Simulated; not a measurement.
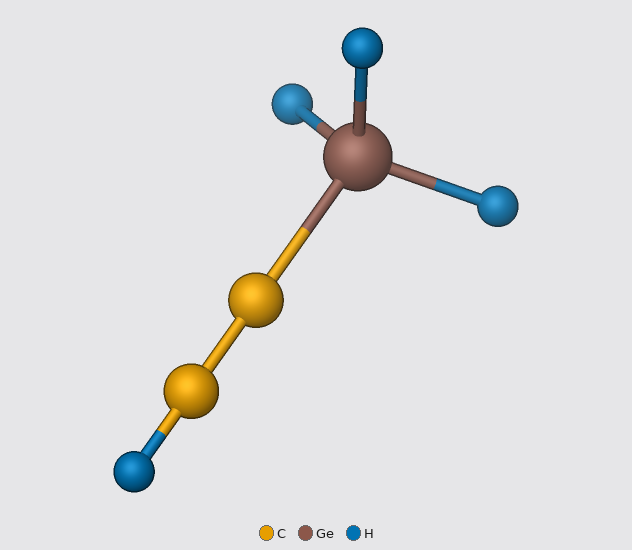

The computed structure is the end point of a PBE0-D4/def2-TZVP optimisation. No frequency run is at hand to confirm it as a minimum. Level of theory: RKS PBE0-D4/def2-TZVPP.

> Give the LUMO energy (Kohn–Sham orbital) at this level.

0.21 eV.

> Give the HOMO energy (Kohn–Sham orbital) at this level.

−8.18 eV.

> Give the dispersion correction at this level.

−8.8 kJ/mol.

Cost: the PBE0-D4/def2-TZVPP run behind this (7 atoms in its input) took 2.2 s of wall time on 2 threads of Arm Neoverse V1. The host was shared with other jobs. The program was a development build.
